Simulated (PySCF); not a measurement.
**C6H8O: NMR shielding calculation**

System: C6H8O, SMILES C=CC(C=C)C=O.
Method: GIAO PBE0/pcSseg-1 NMR shielding, non-relativistic, IEF-PCM chloroform (PySCF 2.14.0).

The geometry comes from this level: GFN2-xTB. It belongs to a series of runs on one base structure; here: solvent chloroform; PBE0/pcSseg-1. Figures and captions count atoms from 1; the log counts them from 0 in places.

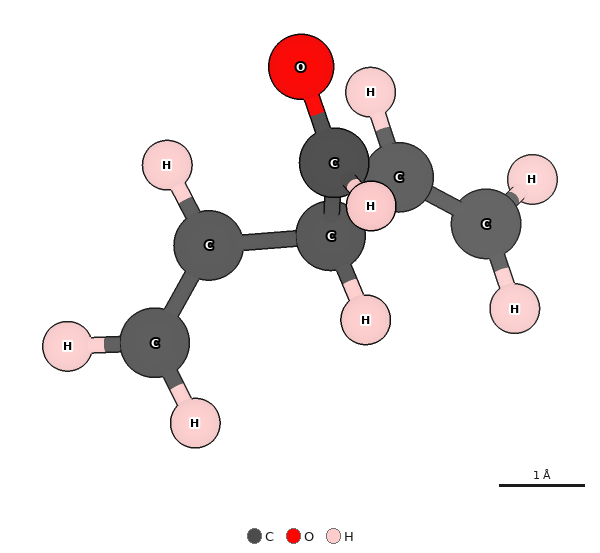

The structure (ball-and-stick view, seen at a tilt).

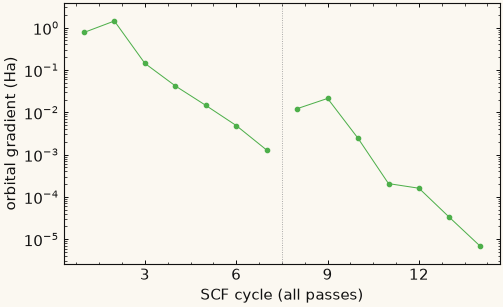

Convergence of the self-consistent field: orbital gradient against the SCF cycle. The dotted line marks the change from a coarse to the final integration grid. The first 7 cycles use a coarse grid, the final grid takes over at cycle 8, and the field converges after 14 cycles in all.

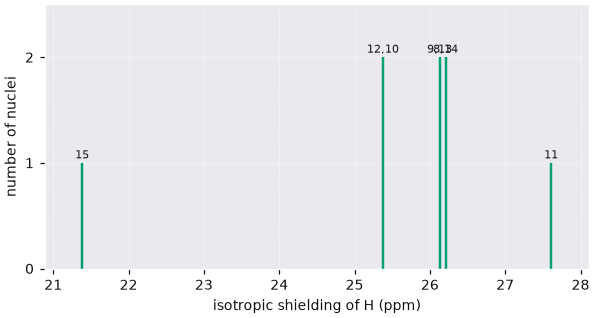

Isotropic shieldings of the hydrogen nuclei in this fixed geometry, labelled by atom number; shielding grows to the right, so chemical shift grows to the left. The least shielded is H15 (21.4 ppm), the most shielded H11 (27.6 ppm).

The input that produced these results follows, with the program's output.

### Input
```
{"job": {"kind": "nmr", "xc": "PBE0", "basis": "pcSseg-1", "solvent": "chloroform", "pop": false}, "charge": 0, "multiplicity": 1}
C     -2.112512     0.867005    -0.525932
C     -1.284414    -0.126953    -0.271649
C      0.044099     0.043939     0.417032
C      1.144177    -0.424532    -0.498743
C      2.126999     0.346785    -0.919925
C      0.052201    -0.833246     1.654759
O     -0.090936    -2.021171     1.654922
H     -3.052976     0.705558    -1.023983
H     -1.884481     1.885190    -0.255395
H     -1.523420    -1.144963    -0.545459
H      0.197704     1.089739     0.692832
H      1.076614    -1.463304    -0.789816
H      2.203158     1.382979    -0.633014
H      2.894959    -0.022942    -1.577394
H      0.204413    -0.276095     2.599853
```

The first line tells a small driver script what to run in PySCF; the rest is the geometry in Å.

Run as:
```bash
OMP_NUM_THREADS=1 python <driver script> task.json out
```

### The program's output
```
coarse grid: 12568 points
cycle   1  E = -308.0374528192  dE =  9.592e-01  |g| = 7.684e-01  |ddm| = 3.431e+00
cycle   2  E = -307.7607991905  dE =  2.767e-01  |g| = 1.437e+00  |ddm| = 1.628e+00
cycle   3  E = -308.1532578962  dE = -3.925e-01  |g| = 1.436e-01  |ddm| = 1.189e+00
cycle   4  E = -308.1580793408  dE = -4.821e-03  |g| = 4.204e-02  |ddm| = 1.490e-01
cycle   5  E = -308.1584682578  dE = -3.889e-04  |g| = 1.458e-02  |ddm| = 4.333e-02
cycle   6  E = -308.1585131268  dE = -4.487e-05  |g| = 4.868e-03  |ddm| = 1.261e-02
cycle   7  E = -308.1585186716  dE = -5.545e-06  |g| = 1.281e-03  |ddm| = 3.864e-03
final grid: 121432 points
cycle   8  E = -308.2129251542  dE = -2.255e-05  |g| = 1.217e-02  |ddm| = 3.050e-02
cycle   9  E = -308.2128697965  dE =  5.536e-05  |g| = 2.126e-02  |ddm| = 2.348e-02
cycle  10  E = -308.2129549093  dE = -8.511e-05  |g| = 2.428e-03  |ddm| = 1.518e-02
cycle  11  E = -308.2129562168  dE = -1.308e-06  |g| = 2.064e-04  |ddm| = 1.699e-03
cycle  12  E = -308.2129562213  dE = -4.537e-09  |g| = 1.604e-04  |ddm| = 2.953e-04
cycle  13  E = -308.2129562277  dE = -6.345e-09  |g| = 3.291e-05  |ddm| = 1.474e-04
cycle  14  E = -308.2129562280  dE = -2.585e-10  |g| = 6.964e-06  |ddm| = 3.087e-05
converged SCF energy = -308.2129562280

GIAO shielding tensors (ppm)
atom      isotropic    diamagn.    paramagn.     s11        s22        s33       span
  0 C       63.983     254.016    -190.033    -44.630     76.335    160.245    204.875
  1 C       41.363     256.603    -215.240    -76.929     53.066    147.953    224.883
  2 C      115.341     248.275    -132.934     97.402    121.225    127.396     29.994
  3 C       41.374     256.598    -215.223    -76.924     52.941    148.106    225.030
  4 C       64.077     254.019    -189.942    -44.451     76.422    160.260    204.711
  5 C      -24.329     249.810    -274.138   -117.170    -48.236     92.421    209.591
  6 O     -323.042     401.156    -724.199   -936.623   -415.879    383.376   1319.999
  7 H       26.210      29.003      -2.793     23.836     25.029     29.765      5.929
  8 H       26.126      31.674      -5.548     23.238     25.340     29.801      6.563
  9 H       25.380      32.329      -6.950     23.455     24.183     28.501      5.047
 10 H       27.611      34.646      -7.035     24.868     28.755     29.212      4.344
 11 H       25.376      32.332      -6.956     23.445     24.187     28.495      5.050
 12 H       26.133      31.680      -5.546     23.249     25.340     29.811      6.562
 13 H       26.210      29.004      -2.794     23.845     25.029     29.757      5.912
 14 H       21.385      28.411      -7.026     19.419     20.056     24.679      5.260
```

### Results in brief

```json
{"quantity": "outcome", "value": "converged"}
{"quantity": "total energy", "value": "−308.212956 hartree"}
{"quantity": "HOMO", "value": "−7.22 eV"}
{"quantity": "LUMO", "value": "−0.96 eV"}
{"quantity": "dipole moment", "value": "2.98 D"}
{"quantity": "isotropic shielding, C", "value": "−24.3 to 115.3 ppm"}
{"quantity": "isotropic shielding, O", "value": "−323.0 ppm"}
{"quantity": "isotropic shielding, H", "value": "21.4 to 27.6 ppm"}
{"quantity": "hardware", "value": "1 CPU thread, shared host"}
{"quantity": "wall time", "value": "18 s"}
{"quantity": "peak memory", "value": "0.88 GiB"}
```

### Remarks

Settings chosen away from the usual ones: solvent chloroform; PBE0/pcSseg-1.

Hardware used: one thread of Arm Neoverse V1. The machine was shared with other jobs.
